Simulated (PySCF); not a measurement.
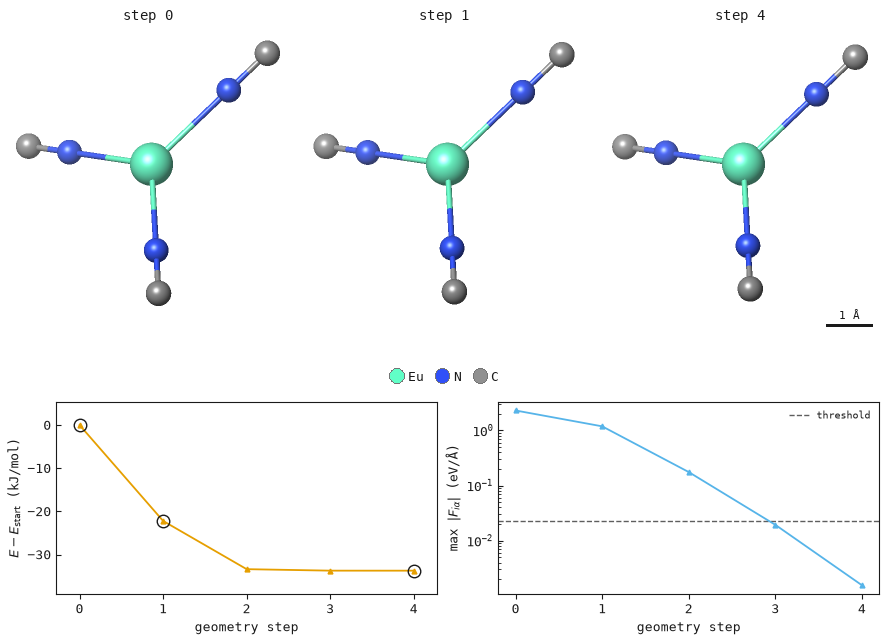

Frames of a relaxation of EuC3N3, marked on the history of the run. The picture is a ball-and-stick view, seen at a tilt.

Theory: RKS PBE0, Eu lcecp-1-SVP with ECP52, N def2-SVP, C def2-SVP; non-relativistic Hamiltonian with scalar-relativistic core potentials; density fitting (PySCF 2.14.0). Settings: symmetry kept (D3h).

What happens along the run?

The largest moves after the best rigid fit, 0.13 Å, are those of N atoms. By element the largest moves are N 0.13 Å, C 0.12 Å. Eu stays in place. Near-neighbour distances that change, for instance: Eu–N 2.367 → 2.236 Å, C–N 1.180 → 1.187 Å. After 4 geometry steps the energy has fallen by 33.7 kJ/mol. The largest force component goes from 2.3 to 0.0015 eV/Å. From step 0 to 1: N atoms move most (0.06 Å), energy −22.2 kJ/mol. From step 1 to 4: C atoms move most (0.08 Å), energy −11.5 kJ/mol.

```
step  E − E(0), kJ/mol  largest force component, eV/Å
   0              0.00                         2.2985
   1            -22.22                         1.1851
   2            -33.39                         0.1753
   3            -33.74                         0.0193
   4            -33.74                         0.0015
```

Time and hardware: the PySCF run behind this (7 atoms in its input) took 22 s of wall time on 2 threads of Intel Xeon Platinum 8559C (Emerald Rapids). The host was shared with other jobs.
